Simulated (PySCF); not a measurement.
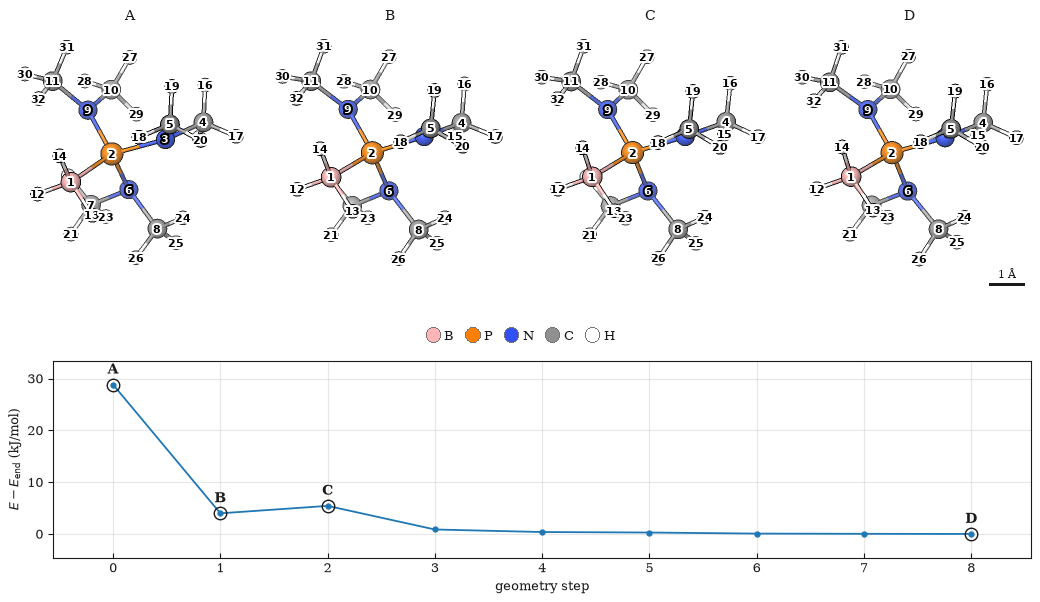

Frames of a relaxation of C₆H₂₁BN₃P, marked on the history of the run. Style: ball-and-stick. Shown from a free direction.

The start comes from GFN2-xTB. Its atoms were then displaced at random by about 0.01 Å.

Computed with PBE0-D3(BJ)/def2-SVP geometry optimisation, gas phase (PySCF 2.14.0, density-fitted response routines). 

**What happens along the run?**

After 8 geometry steps the energy has fallen by 28.8 kJ/mol. The largest move after the best rigid fit is that of an H atom, 0.27 Å. By element the largest moves are H 0.27 Å, B 0.16 Å, C 0.14 Å, N 0.07 Å, P 0.04 Å. Some distances before and after: B–H 1.160 → 1.222 Å, B–H 1.185 → 1.226 Å, C–H 1.067 → 1.107 Å, B–P 1.927 → 1.900 Å. Bond angles that change, for instance: H–B–H 116.7° → 113.2°, C–N–C 111.8° → 115.2°, P–N–C 114.1° → 117.3°. The run took 8.8 min on 1 thread of Arm Neoverse V1, on a shared host. From step 0 to 1: an H atom moves most (0.23 Å), energy −24.8 kJ/mol. From step 1 to 2: an H atom moves most (0.27 Å), energy +1.44 kJ/mol. From step 2 to 8: an H atom moves most (0.20 Å), energy −5.42 kJ/mol.

```csv
step,"E − E(0), kJ/mol"
0,0.00
1,-24.84
2,-23.40
3,-27.96
4,-28.45
5,-28.55
6,-28.75
7,-28.80
8,-28.82
```
